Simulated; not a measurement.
# AlClH3NSi: what the fields show

Input file:

```
crystal:
  periodic: [false, false, false]
  atoms:
    - {symbol: Al, position_ang: [-0.130697, -0.122204, 0.004959]}
    - {symbol: Cl, position_ang: [0.670451, -1.284429, 1.959378]}
    - {symbol: "N", position_ang: [0.773903, -1.549601, -0.846435]}
    - {symbol: Si, position_ang: [1.482367, -2.600854, 0.258358]}
    - {symbol: H, position_ang: [0.619085, 1.276943, -0.029734]}
    - {symbol: H, position_ang: [-1.714238, -0.235741, 0.027210]}
    - {symbol: H, position_ang: [0.857677, -1.716487, -1.847193]}
basis:
  gaussian: {orbitals: def2-TZVPD}
hamiltonian: {xc: {name: PBE0}}
output: {forces: true, orbitals: {seedname: orbitals}}
```

Command:

```sh
dft run input.yaml --threads 2 --pin off --max-ram 4350MiB --events-out events.jsonl --progress --plain --runs-dir runs
```

Geometry: PBE0-D3(BJ)/def2-SVP.

The calculation used an electronic-structure code, isolated molecule in a Gaussian basis; Kohn-Sham density functional theory, functional PBE0.

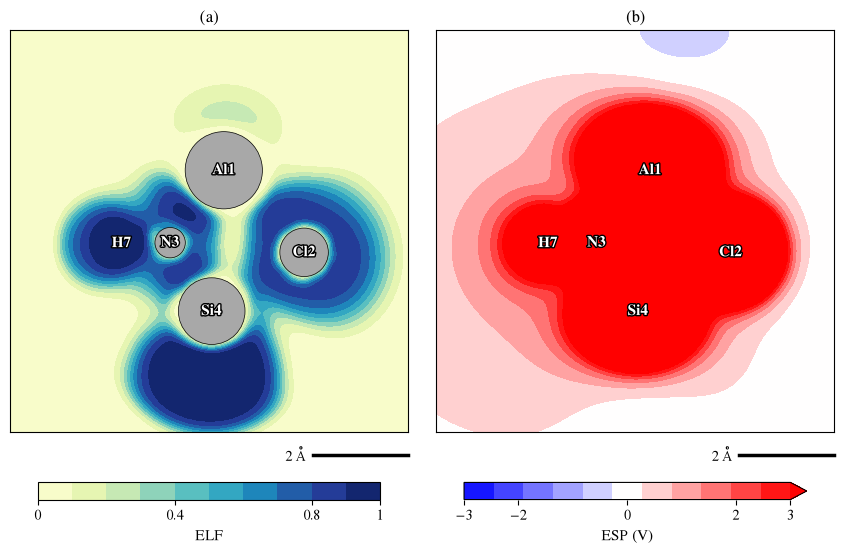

Figure 1. (a) ELF; (b) molecular electrostatic potential on the plane of atoms Cl2, Si4 and N3. Grey discs cover the atomic cores in the ELF map.

> What does the map show?

- The plane passes through Al, Cl, N, Si and H nuclei.
- Si–N (1.68 Å): the ELF peaks at about 0.90 between the atoms: a polar covalent bond.
- Al–N (1.89 Å): the ELF peaks at about 0.90 in the valence shell of N, 0.7 Å from its nucleus, and is about 0.70 at the midpoint.
- Si–Cl (2.30 Å): the ELF peaks at about 0.85 between the atoms; a shared but strongly polarised pair.
- Al–Cl (2.41 Å): the ELF peaks at about 0.90 in the valence shell of Cl, 0.9 Å from its nucleus, and is about 0.75 at the midpoint.
- N–H (1.02 Å): the ELF climbs to about 1 towards the hydrogen, as it does in any bond to H; an ordinary covalent bond to hydrogen.
- The ELF also peaks beside Si4 and Cl2, away from the bonds: lone-pair regions.
- In this plane, outside the dense part of the molecule, the potential is most negative (−0.3 V) near H5, which lies off the plane.

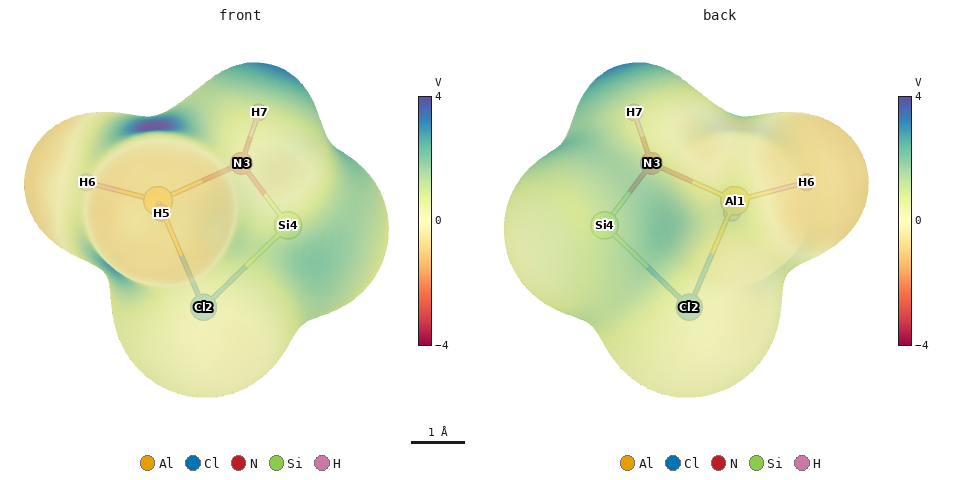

Figure 2. The molecular electrostatic potential painted on the density surface at 0.004 e/bohr³, seen from the front and from behind; red is negative and blue positive.

> Which sites attract a positive test charge, and which a negative one?

A positive charge is drawn to the negative regions and a negative charge to the positive ones. The most negative region (about −0.7 V, or −16 kcal/mol for a unit charge) lies over H5 and H6, the most positive (about +3.8 V, or +88 kcal/mol for a unit charge) over Al1.

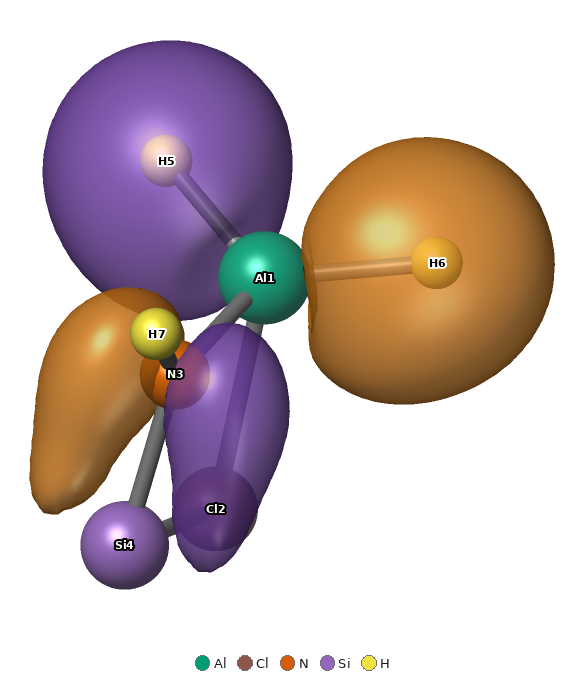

Figure 3. The HOMO−1 at ±0.1 Å⁻³ᐟ² (orange and purple are the two phases), seen at an oblique angle.

> What is the character of this orbital?

Its weight (Hirshfeld) is mainly on Al1 (about 30 %), H5 (about 25 %), H6 (about 25 %) and N3 (about 10 %). Its energy is −7.82 eV.

Time and hardware: the run behind this (7 atoms in its input) needed 3.6 s (wall time) on 2 threads of Intel Xeon 6975P-C (Granite Rapids). The host was shared with other jobs. The program was a development build.
